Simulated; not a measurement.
**GeB$_{2}$H$_{6}$: molecular dynamics (part 1 of 3)**

- system: GeB$_{2}$H$_{6}$
- method: RKS PBE0/def2-SVP

It belongs to a series of runs on one base structure; here: dynamics from the highest image of the converged band. Figures and captions count atoms from 1; the log counts them from 0 in places.

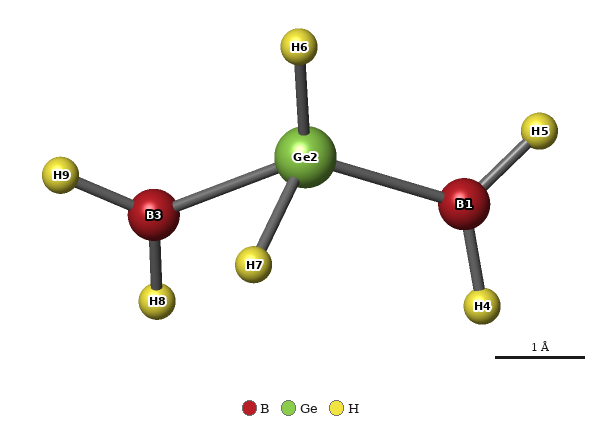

Fig. 1: The input geometry (ball-and-stick view, seen at a tilt; atoms are numbered from 1 in the order of the input). Sticks mark near contacts. Bond lengths as drawn: B–Ge 2.01 to 2.03 Å, B–H 1.21 Å and Ge–H 1.54 to 1.60 Å.

**Summary**

- outcome: finished
- mean temperature over the second half: 215 K
- trajectory: 200 steps, 100 fs
- ensemble: nve
- temperature in the input: 300.0 K
- time step: 0.5 fs
- potential energy (last step): −57948.6012 eV
- mean-field energy (last step): −57948.6012 eV
- largest force (length of the vector) (last step): 0.970 eV/Å
- hardware: 2 threads of Arm Neoverse V1, 24 GiB of memory available, shared host
- wall time: 6.2 min (CPU time 12 min)
- peak memory: 0.18 GiB

So short a trajectory is not equilibrated.

**Input**
```yaml
crystal:
  periodic: [false, false, false]
  atoms:
    - { symbol: B, position_ang: [-1.048935, 0.700023, -1.381237] }
    - { symbol: Ge, position_ang: [0.347895, 0.548908, 0.086501] }
    - { symbol: B, position_ang: [0.323752, -1.000456, 1.363297] }
    - { symbol: H, position_ang: [-1.317623, -0.266925, -2.051242] }
    - { symbol: H, position_ang: [-1.660554, 1.725362, -1.559662] }
    - { symbol: H, position_ang: [1.105715, 1.813358, 0.521095] }
    - { symbol: H, position_ang: [1.458062, -0.522491, -0.338533] }
    - { symbol: H, position_ang: [-0.266968, -2.001583, 1.039562] }
    - { symbol: H, position_ang: [1.058663, -0.996196, 2.32022] }
basis:
  gaussian: { orbitals: def2-SVP }
hamiltonian:
  xc: pbe0
md:
  timestep: 0.5
  n_steps: 200
  ensemble: nve
  temperature: 300.0
  initial_velocities: maxwell_boltzmann
  seed: 10860
```

Launch command:
```bash
dft run input.yaml --threads 2 --pin off --max-ram 3072MiB --backend cpu --events-out ev --progress --plain --runs-dir out
```

**What the program printed**
```
Engine: dft, aarch64-unknown-linux-gnu
Functional definition: PBE0
  parameter a = 0.25
  parameter kappa = 0.804
  parameter beta = 0.06672455060314922
  exchange = (1 - a)*pbe_x(kappa = kappa, mu = beta*pi^2/3) + a*exact_x
  correlation = pbe_c(beta = beta)
992 factors; integrals over basis functions are off by at most 3.0e-4 eV
mean field evaluation 1: about -57947.4194 eV, gradient 2.1e1 eV
mean field evaluation 2: about -57947.8098 eV, gradient 1.9e1 eV
mean field evaluation 4: about -57948.6398 eV, gradient 7.0e-1 eV
mean field evaluation 8: about -57948.6517 eV, gradient 1.9e-2 eV
mean field -57948.65172188 eV, -2129.5736717721 hartree, gradient 2.5e-5 eV, S^2 0.000000; 0 other end points of the search recorded, 0 dependent functions left out
the calculation of the forces begins
reference -57948.65175010 eV, -2129.5736728092 hartree; 24, 24 occupied and 66, 66 virtual orbitals, 992 factors
md step     0: t =     0.00 fs  T =   300.0 K  F+E_penalty+E_count = -57948.65172188 eV  E_kin = 0.271446 eV  conserved = -57948.38027588 eV  (24 SCF iters)
these checks for a lower state are left out or cut short: starts, cluster_reference, orbital_swaps, neighbouring_geometries, increment
992 factors; integrals over basis functions are off by at most 3.0e-4 eV
mean field evaluation 16: about -57948.6361 eV, gradient 1.8e-3 eV
mean field -57948.64634646 eV, -2129.5734742293 hartree, gradient 9.2e-6 eV, S^2 0.000000; 0 other end points of the search recorded, 0 dependent functions left out
the calculation of the forces begins
reference -57948.64637471 eV, -2129.5734752672 hartree; 24, 24 occupied and 66, 66 virtual orbitals, 992 factors
md step     1: t =     0.50 fs  T =   294.2 K  F+E_penalty+E_count = -57948.64634646 eV  E_kin = 0.266185 eV  conserved = -57948.38016127 eV  (29 SCF iters)
[... from here on the SCF iterations and repeated set-up lines of each step are left out, up to the last step ...]
md step     2: t =     1.00 fs  T =   277.8 K  F+E_penalty+E_count = -57948.63134658 eV  E_kin = 0.251397 eV  conserved = -57948.37994961 eV  (30 SCF iters)
md step     3: t =     1.50 fs  T =   254.4 K  F+E_penalty+E_count = -57948.60991243 eV  E_kin = 0.230214 eV  conserved = -57948.37969833 eV  (30 SCF iters)
md step     4: t =     2.00 fs  T =   228.2 K  F+E_penalty+E_count = -57948.58593618 eV  E_kin = 0.206479 eV  conserved = -57948.37945711 eV  (30 SCF iters)
md step     5: t =     2.50 fs  T =   203.3 K  F+E_penalty+E_count = -57948.56320624 eV  E_kin = 0.183942 eV  conserved = -57948.37926393 eV  (24 SCF iters)
md step     6: t =     3.00 fs  T =   183.1 K  F+E_penalty+E_count = -57948.54478772 eV  E_kin = 0.165645 eV  conserved = -57948.37914257 eV  (23 SCF iters)
md step     7: t =     3.50 fs  T =   169.7 K  F+E_penalty+E_count = -57948.53262071 eV  E_kin = 0.153516 eV  conserved = -57948.37910483 eV  (23 SCF iters)
md step     8: t =     4.00 fs  T =   163.7 K  F+E_penalty+E_count = -57948.52731541 eV  E_kin = 0.148163 eV  conserved = -57948.37915241 eV  (23 SCF iters)
md step     9: t =     4.50 fs  T =   164.5 K  F+E_penalty+E_count = -57948.52812024 eV  E_kin = 0.148843 eV  conserved = -57948.37927758 eV  (23 SCF iters)
md step    10: t =     5.00 fs  T =   169.7 K  F+E_penalty+E_count = -57948.53305338 eV  E_kin = 0.153591 eV  conserved = -57948.37946234 eV  (24 SCF iters)
md step    11: t =     5.50 fs  T =   176.3 K  F+E_penalty+E_count = -57948.53920766 eV  E_kin = 0.159530 eV  conserved = -57948.37967720 eV  (24 SCF iters)
md step    12: t =     6.00 fs  T =   180.5 K  F+E_penalty+E_count = -57948.54324386 eV  E_kin = 0.163364 eV  conserved = -57948.37987995 eV  (25 SCF iters)
md step    13: t =     6.50 fs  T =   179.1 K  F+E_penalty+E_count = -57948.54207096 eV  E_kin = 0.162051 eV  conserved = -57948.38001980 eV  (29 SCF iters)
md step    14: t =     7.00 fs  T =   169.8 K  F+E_penalty+E_count = -57948.53364536 eV  E_kin = 0.153598 eV  conserved = -57948.38004728 eV  (29 SCF iters)
md step    15: t =     7.50 fs  T =   152.3 K  F+E_penalty+E_count = -57948.51772338 eV  E_kin = 0.137792 eV  conserved = -57948.37993184 eV  (29 SCF iters)
md step    16: t =     8.00 fs  T =   128.9 K  F+E_penalty+E_count = -57948.49629449 eV  E_kin = 0.116612 eV  conserved = -57948.37968234 eV  (25 SCF iters)
md step    17: t =     8.50 fs  T =   103.9 K  F+E_penalty+E_count = -57948.47339152 eV  E_kin = 0.094033 eV  conserved = -57948.37935879 eV  (24 SCF iters)
md step    18: t =     9.00 fs  T =    82.9 K  F+E_penalty+E_count = -57948.45411943 eV  E_kin = 0.075055 eV  conserved = -57948.37906492 eV  (25 SCF iters)
md step    19: t =     9.50 fs  T =    70.9 K  F+E_penalty+E_count = -57948.44306730 eV  E_kin = 0.064160 eV  conserved = -57948.37890718 eV  (23 SCF iters)
md step    20: t =    10.00 fs  T =    70.4 K  F+E_penalty+E_count = -57948.44268257 eV  E_kin = 0.063734 eV  conserved = -57948.37894810 eV  (23 SCF iters)
md step    21: t =    10.50 fs  T =    80.9 K  F+E_penalty+E_count = -57948.45232825 eV  E_kin = 0.073155 eV  conserved = -57948.37917345 eV  (24 SCF iters)
md step    22: t =    11.00 fs  T =    98.4 K  F+E_penalty+E_count = -57948.46849796 eV  E_kin = 0.088999 eV  conserved = -57948.37949919 eV  (23 SCF iters)
md step    23: t =    11.50 fs  T =   117.5 K  F+E_penalty+E_count = -57948.48608554 eV  E_kin = 0.106272 eV  conserved = -57948.37981310 eV  (23 SCF iters)
md step    24: t =    12.00 fs  T =   132.7 K  F+E_penalty+E_count = -57948.50009829 eV  E_kin = 0.120075 eV  conserved = -57948.38002344 eV  (30 SCF iters)
md step    25: t =    12.50 fs  T =   140.4 K  F+E_penalty+E_count = -57948.50708679 eV  E_kin = 0.126999 eV  conserved = -57948.38008808 eV  (31 SCF iters)
md step    26: t =    13.00 fs  T =   139.1 K  F+E_penalty+E_count = -57948.50583925 eV  E_kin = 0.125824 eV  conserved = -57948.38001558 eV  (30 SCF iters)
md step    27: t =    13.50 fs  T =   129.8 K  F+E_penalty+E_count = -57948.49730020 eV  E_kin = 0.117453 eV  conserved = -57948.37984742 eV  (24 SCF iters)
md step    28: t =    14.00 fs  T =   115.3 K  F+E_penalty+E_count = -57948.48396277 eV  E_kin = 0.104327 eV  conserved = -57948.37963599 eV  (23 SCF iters)
md step    29: t =    14.50 fs  T =    99.1 K  F+E_penalty+E_count = -57948.46906263 eV  E_kin = 0.089633 eV  conserved = -57948.37942930 eV  (23 SCF iters)
md step    30: t =    15.00 fs  T =    84.6 K  F+E_penalty+E_count = -57948.45582262 eV  E_kin = 0.076560 eV  conserved = -57948.37926221 eV  (23 SCF iters)
md step    31: t =    15.50 fs  T =    74.8 K  F+E_penalty+E_count = -57948.44688077 eV  E_kin = 0.067724 eV  conserved = -57948.37915631 eV  (23 SCF iters)
md step    32: t =    16.00 fs  T =    71.6 K  F+E_penalty+E_count = -57948.44392545 eV  E_kin = 0.064804 eV  conserved = -57948.37912188 eV  (25 SCF iters)
md step    33: t =    16.50 fs  T =    75.5 K  F+E_penalty+E_count = -57948.44751324 eV  E_kin = 0.068352 eV  conserved = -57948.37916089 eV  (23 SCF iters)
md step    34: t =    17.00 fs  T =    85.9 K  F+E_penalty+E_count = -57948.45703154 eV  E_kin = 0.077763 eV  conserved = -57948.37926805 eV  (24 SCF iters)
md step    35: t =    17.50 fs  T =   101.0 K  F+E_penalty+E_count = -57948.47078809 eV  E_kin = 0.091357 eV  conserved = -57948.37943063 eV  (23 SCF iters)
md step    36: t =    18.00 fs  T =   117.8 K  F+E_penalty+E_count = -57948.48623255 eV  E_kin = 0.106607 eV  conserved = -57948.37962590 eV  (23 SCF iters)
md step    37: t =    18.50 fs  T =   133.2 K  F+E_penalty+E_count = -57948.50033676 eV  E_kin = 0.120516 eV  conserved = -57948.37982038 eV  (25 SCF iters)
md step    38: t =    19.00 fs  T =   143.9 K  F+E_penalty+E_count = -57948.51014561 eV  E_kin = 0.130176 eV  conserved = -57948.37996997 eV  (24 SCF iters)
md step    39: t =    19.50 fs  T =   147.5 K  F+E_penalty+E_count = -57948.51347037 eV  E_kin = 0.133442 eV  conserved = -57948.38002819 eV  (26 SCF iters)
md step    40: t =    20.00 fs  T =   143.3 K  F+E_penalty+E_count = -57948.50959895 eV  E_kin = 0.129638 eV  conserved = -57948.37996054 eV  (31 SCF iters)
md step    41: t =    20.50 fs  T =   132.7 K  F+E_penalty+E_count = -57948.49979620 eV  E_kin = 0.120032 eV  conserved = -57948.37976433 eV  (30 SCF iters)
md step    42: t =    21.00 fs  T =   119.2 K  F+E_penalty+E_count = -57948.48730289 eV  E_kin = 0.107822 eV  conserved = -57948.37948104 eV  (24 SCF iters)
md step    43: t =    21.50 fs  T =   107.7 K  F+E_penalty+E_count = -57948.47663624 eV  E_kin = 0.097439 eV  conserved = -57948.37919748 eV  (23 SCF iters)
md step    44: t =    22.00 fs  T =   103.0 K  F+E_penalty+E_count = -57948.47224350 eV  E_kin = 0.093228 eV  conserved = -57948.37901527 eV  (24 SCF iters)
md step    45: t =    22.50 fs  T =   108.3 K  F+E_penalty+E_count = -57948.47695427 eV  E_kin = 0.097948 eV  conserved = -57948.37900650 eV  (23 SCF iters)
md step    46: t =    23.00 fs  T =   123.5 K  F+E_penalty+E_count = -57948.49089890 eV  E_kin = 0.111722 eV  conserved = -57948.37917673 eV  (23 SCF iters)
md step    47: t =    23.50 fs  T =   145.9 K  F+E_penalty+E_count = -57948.51143141 eV  E_kin = 0.131970 eV  conserved = -57948.37946158 eV  (23 SCF iters)
md step    48: t =    24.00 fs  T =   170.6 K  F+E_penalty+E_count = -57948.53410556 eV  E_kin = 0.154346 eV  conserved = -57948.37975946 eV  (30 SCF iters)
md step    49: t =    24.50 fs  T =   192.6 K  F+E_penalty+E_count = -57948.55422129 eV  E_kin = 0.174243 eV  conserved = -57948.37997790 eV  (30 SCF iters)
md step    50: t =    25.00 fs  T =   208.0 K  F+E_penalty+E_count = -57948.56824662 eV  E_kin = 0.188177 eV  conserved = -57948.38006969 eV  (30 SCF iters)
md step    51: t =    25.50 fs  T =   215.0 K  F+E_penalty+E_count = -57948.57459509 eV  E_kin = 0.194560 eV  conserved = -57948.38003510 eV  (30 SCF iters)
md step    52: t =    26.00 fs  T =   214.1 K  F+E_penalty+E_count = -57948.57365907 eV  E_kin = 0.193750 eV  conserved = -57948.37990913 eV  (30 SCF iters)
md step    53: t =    26.50 fs  T =   207.3 K  F+E_penalty+E_count = -57948.56730256 eV  E_kin = 0.187564 eV  conserved = -57948.37973849 eV  (30 SCF iters)
md step    54: t =    27.00 fs  T =   197.4 K  F+E_penalty+E_count = -57948.55814754 eV  E_kin = 0.178583 eV  conserved = -57948.37956473 eV  (30 SCF iters)
md step    55: t =    27.50 fs  T =   187.3 K  F+E_penalty+E_count = -57948.54891559 eV  E_kin = 0.169498 eV  conserved = -57948.37941728 eV  (30 SCF iters)
md step    56: t =    28.00 fs  T =   179.7 K  F+E_penalty+E_count = -57948.54194753 eV  E_kin = 0.162635 eV  conserved = -57948.37931297 eV  (24 SCF iters)
md step    57: t =    28.50 fs  T =   176.4 K  F+E_penalty+E_count = -57948.53891097 eV  E_kin = 0.159650 eV  conserved = -57948.37926047 eV  (24 SCF iters)
md step    58: t =    29.00 fs  T =   178.4 K  F+E_penalty+E_count = -57948.54064324 eV  E_kin = 0.161379 eV  conserved = -57948.37926381 eV  (24 SCF iters)
md step    59: t =    29.50 fs  T =   185.4 K  F+E_penalty+E_count = -57948.54707981 eV  E_kin = 0.167756 eV  conserved = -57948.37932370 eV  (25 SCF iters)
md step    60: t =    30.00 fs  T =   196.5 K  F+E_penalty+E_count = -57948.55724797 eV  E_kin = 0.177812 eV  conserved = -57948.37943627 eV  (24 SCF iters)
md step    61: t =    30.50 fs  T =   209.7 K  F+E_penalty+E_count = -57948.56934375 eV  E_kin = 0.189754 eV  conserved = -57948.37959006 eV  (29 SCF iters)
md step    62: t =    31.00 fs  T =   222.3 K  F+E_penalty+E_count = -57948.58093525 eV  E_kin = 0.201173 eV  conserved = -57948.37976271 eV  (29 SCF iters)
md step    63: t =    31.50 fs  T =   231.4 K  F+E_penalty+E_count = -57948.58933518 eV  E_kin = 0.209415 eV  conserved = -57948.37992009 eV  (29 SCF iters)
md step    64: t =    32.00 fs  T =   234.4 K  F+E_penalty+E_count = -57948.59214825 eV  E_kin = 0.212128 eV  conserved = -57948.38002008 eV  (28 SCF iters)
md step    65: t =    32.50 fs  T =   229.8 K  F+E_penalty+E_count = -57948.58792490 eV  E_kin = 0.207901 eV  conserved = -57948.38002341 eV  (28 SCF iters)
md step    66: t =    33.00 fs  T =   217.5 K  F+E_penalty+E_count = -57948.57675202 eV  E_kin = 0.196842 eV  conserved = -57948.37990975 eV  (28 SCF iters)
md step    67: t =    33.50 fs  T =   199.9 K  F+E_penalty+E_count = -57948.56053134 eV  E_kin = 0.180837 eV  conserved = -57948.37969479 eV  (29 SCF iters)
md step    68: t =    34.00 fs  T =   180.4 K  F+E_penalty+E_count = -57948.54270268 eV  E_kin = 0.163267 eV  conserved = -57948.37943574 eV  (29 SCF iters)
md step    69: t =    34.50 fs  T =   163.7 K  F+E_penalty+E_count = -57948.52733974 eV  E_kin = 0.148122 eV  conserved = -57948.37921744 eV  (29 SCF iters)
md step    70: t =    35.00 fs  T =   153.3 K  F+E_penalty+E_count = -57948.51784828 eV  E_kin = 0.138730 eV  conserved = -57948.37911796 eV  (24 SCF iters)
md step    71: t =    35.50 fs  T =   151.0 K  F+E_penalty+E_count = -57948.51578312 eV  E_kin = 0.136612 eV  conserved = -57948.37917102 eV  (23 SCF iters)
md step    72: t =    36.00 fs  T =   155.8 K  F+E_penalty+E_count = -57948.52033918 eV  E_kin = 0.140991 eV  conserved = -57948.37934854 eV  (24 SCF iters)
md step    73: t =    36.50 fs  T =   164.9 K  F+E_penalty+E_count = -57948.52877191 eV  E_kin = 0.149196 eV  conserved = -57948.37957581 eV  (29 SCF iters)
md step    74: t =    37.00 fs  T =   174.3 K  F+E_penalty+E_count = -57948.53752414 eV  E_kin = 0.157755 eV  conserved = -57948.37976937 eV  (29 SCF iters)
md step    75: t =    37.50 fs  T =   180.8 K  F+E_penalty+E_count = -57948.54350139 eV  E_kin = 0.163628 eV  conserved = -57948.37987314 eV  (29 SCF iters)
md step    76: t =    38.00 fs  T =   182.4 K  F+E_penalty+E_count = -57948.54495281 eV  E_kin = 0.165079 eV  conserved = -57948.37987420 eV  (29 SCF iters)
md step    77: t =    38.50 fs  T =   178.9 K  F+E_penalty+E_count = -57948.54171097 eV  E_kin = 0.161916 eV  conserved = -57948.37979479 eV  (29 SCF iters)
md step    78: t =    39.00 fs  T =   171.5 K  F+E_penalty+E_count = -57948.53488722 eV  E_kin = 0.155214 eV  conserved = -57948.37967292 eV  (26 SCF iters)
md step    79: t =    39.50 fs  T =   162.2 K  F+E_penalty+E_count = -57948.52630481 eV  E_kin = 0.146761 eV  conserved = -57948.37954424 eV  (29 SCF iters)
md step    80: t =    40.00 fs  T =   153.1 K  F+E_penalty+E_count = -57948.51794343 eV  E_kin = 0.138510 eV  conserved = -57948.37943319 eV  (24 SCF iters)
md step    81: t =    40.50 fs  T =   146.1 K  F+E_penalty+E_count = -57948.51154212 eV  E_kin = 0.132190 eV  conserved = -57948.37935255 eV  (24 SCF iters)
md step    82: t =    41.00 fs  T =   142.6 K  F+E_penalty+E_count = -57948.50837601 eV  E_kin = 0.129068 eV  conserved = -57948.37930777 eV  (24 SCF iters)
md step    83: t =    41.50 fs  T =   143.5 K  F+E_penalty+E_count = -57948.50914891 eV  E_kin = 0.129847 eV  conserved = -57948.37930179 eV  (24 SCF iters)
md step    84: t =    42.00 fs  T =   148.8 K  F+E_penalty+E_count = -57948.51393719 eV  E_kin = 0.134600 eV  conserved = -57948.37933675 eV  (24 SCF iters)
md step    85: t =    42.50 fs  T =   157.8 K  F+E_penalty+E_count = -57948.52215945 eV  E_kin = 0.142747 eV  conserved = -57948.37941231 eV  (24 SCF iters)
md step    86: t =    43.00 fs  T =   169.2 K  F+E_penalty+E_count = -57948.53259275 eV  E_kin = 0.153070 eV  conserved = -57948.37952250 eV  (24 SCF iters)
md step    87: t =    43.50 fs  T =   181.1 K  F+E_penalty+E_count = -57948.54348330 eV  E_kin = 0.163831 eV  conserved = -57948.37965241 eV  (24 SCF iters)
md step    88: t =    44.00 fs  T =   191.2 K  F+E_penalty+E_count = -57948.55279783 eV  E_kin = 0.173021 eV  conserved = -57948.37977633 eV  (29 SCF iters)
md step    89: t =    44.50 fs  T =   197.6 K  F+E_penalty+E_count = -57948.55862938 eV  E_kin = 0.178767 eV  conserved = -57948.37986224 eV  (29 SCF iters)
md step    90: t =    45.00 fs  T =   198.7 K  F+E_penalty+E_count = -57948.55969761 eV  E_kin = 0.179818 eV  conserved = -57948.37987939 eV  (29 SCF iters)
md step    91: t =    45.50 fs  T =   194.5 K  F+E_penalty+E_count = -57948.55581033 eV  E_kin = 0.175999 eV  conserved = -57948.37981166 eV  (28 SCF iters)
md step    92: t =    46.00 fs  T =   186.1 K  F+E_penalty+E_count = -57948.54808741 eV  E_kin = 0.168417 eV  conserved = -57948.37967020 eV  (29 SCF iters)
md step    93: t =    46.50 fs  T =   176.0 K  F+E_penalty+E_count = -57948.53876600 eV  E_kin = 0.159269 eV  conserved = -57948.37949727 eV  (29 SCF iters)
md step    94: t =    47.00 fs  T =   167.1 K  F+E_penalty+E_count = -57948.53054177 eV  E_kin = 0.151187 eV  conserved = -57948.37935441 eV  (24 SCF iters)
md step    95: t =    47.50 fs  T =   161.7 K  F+E_penalty+E_count = -57948.52563392 eV  E_kin = 0.146338 eV  conserved = -57948.37929606 eV  (24 SCF iters)
md step    96: t =    48.00 fs  T =   160.9 K  F+E_penalty+E_count = -57948.52496749 eV  E_kin = 0.145626 eV  conserved = -57948.37934184 eV  (24 SCF iters)
md step    97: t =    48.50 fs  T =   164.0 K  F+E_penalty+E_count = -57948.52788154 eV  E_kin = 0.148417 eV  conserved = -57948.37946490 eV  (24 SCF iters)
md step    98: t =    49.00 fs  T =   169.0 K  F+E_penalty+E_count = -57948.53252909 eV  E_kin = 0.152923 eV  conserved = -57948.37960603 eV  (29 SCF iters)
md step    99: t =    49.50 fs  T =   173.6 K  F+E_penalty+E_count = -57948.53676119 eV  E_kin = 0.157056 eV  conserved = -57948.37970491 eV  (26 SCF iters)
md step   100: t =    50.00 fs  T =   176.1 K  F+E_penalty+E_count = -57948.53903359 eV  E_kin = 0.159304 eV  conserved = -57948.37972938 eV  (29 SCF iters)
md step   101: t =    50.50 fs  T =   176.0 K  F+E_penalty+E_count = -57948.53890567 eV  E_kin = 0.159220 eV  conserved = -57948.37968523 eV  (29 SCF iters)
md step   102: t =    51.00 fs  T =   173.9 K  F+E_penalty+E_count = -57948.53697758 eV  E_kin = 0.157373 eV  conserved = -57948.37960464 eV  (29 SCF iters)
```
